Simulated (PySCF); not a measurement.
Single-point calculation of CS

The run: single-point calculation of CS (carbon monosulfide), SMILES [C-]#[S+]. Method and program: NEVPT2/STO-6G, RHF (PySCF 2.14.0).

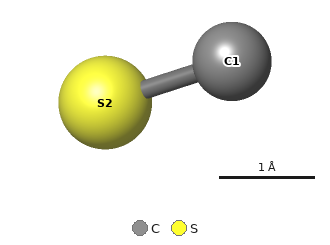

Figure 1. The input geometry (ball-and-stick view, seen at a tilt; atoms are numbered from 1 in the order of the input). Bond lengths as drawn: C–S 1.53 Å.

### Input file (job.py)
```python
import numpy
from pyscf import gto, scf, mp, mcscf, mrpt

mol = gto.Mole()
mol.atom = 'C 0.000000 0.000000 0.000000; S 0.000000 0.000000 1.534941'
mol.verbose = 3
mol.spin = 0
mol.max_memory = 1860
mol.basis = 'sto-6g'
mol.build()

myscf = mol.RHF()
myscf.conv_tol = 1e-10
myscf.kernel()
if not myscf.converged:
    myscf = myscf.newton().run(myscf.mo_coeff, myscf.mo_occ)

pt = mp.MP2(scf.addons.convert_to_uhf(myscf)).run()
noons, natorbs = mcscf.addons.make_natural_orbitals(pt)
print('natural occupations', numpy.round(noons[:40], 4))
cas = mcscf.CASSCF(myscf, 2, 2)
cas.fix_spin_(ss=0.0)
cas.natorb = True
cas.kernel(natorbs)
e_pt2 = mrpt.NEVPT(cas).kernel()
etot = cas.e_tot + e_pt2
print(f'total energy: {etot:.8f} hartree')
```

Run on 1 thread of Arm Neoverse V1, 24 GiB of memory available, shared host.

Launch command:
```bash
OMP_NUM_THREADS=1 python job.py
```

### What the program printed
```
converged SCF energy = -433.834621183563
E(UMP2) = -433.9595040227  E_corr = -0.124882839136592
E(SCS-UMP2) = -433.95599060022  E_corr = -0.121369416657443
natural occupations [2.     2.     2.     2.     2.     2.     1.9981 1.9859 1.9696 1.9377
 1.9377 0.0698 0.0698 0.0314]
CASSCF energy = -433.862726024460
CASCI E = -433.862726024460  E(CI) = -1.18749772127285  S^2 = 0.0000000
Sr    (-1)',   E = -0.00000000007307
Si    (+1)',   E = -0.00000000021502
Sijrs (0)  ,   E = -0.04378975847670
Sijr  (+1) ,   E = -0.00023874936696
Srsi  (-1) ,   E = -0.00000173309937
Srs   (-2) ,   E = -0.00017348644767
Sij   (+2) ,   E = -0.00296220558782
Sir   (0)' ,   E = -0.04090163482123
Nevpt2 Energy = -0.088067568087829
total energy: -433.95079359 hartree
```

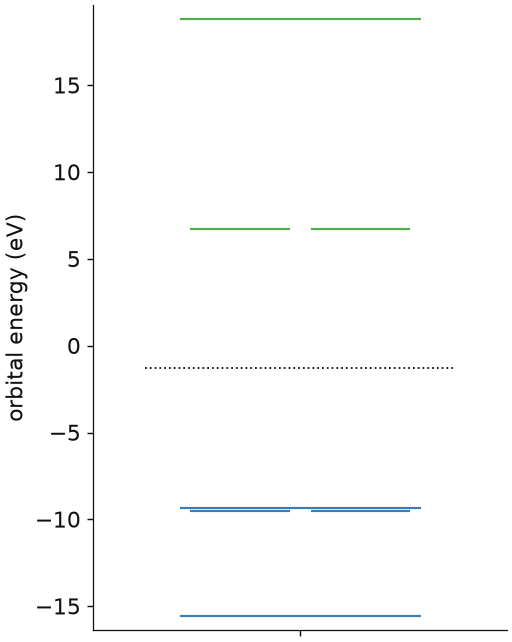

Figure 2. Orbital energies near the frontier (SCF reference); the dotted line parts filled from empty levels, and levels within 0.02 eV of each other stand side by side. Highest filled −9.33 eV, lowest empty 6.74 eV, 16.07 eV apart.

### Key numbers

| quantity | value |
| --- | --- |
| outcome | converged |
| total energy | −433.950794 hartree |
| SCF energy | −433.834621 hartree |
| correlation energy | −0.116172 hartree |
| basis functions | 14 |
| HOMO of the SCF reference | −9.33 eV |
| LUMO of the SCF reference | 6.74 eV |
| wall time | 1.4 s |
| peak memory | 0.12 GiB |
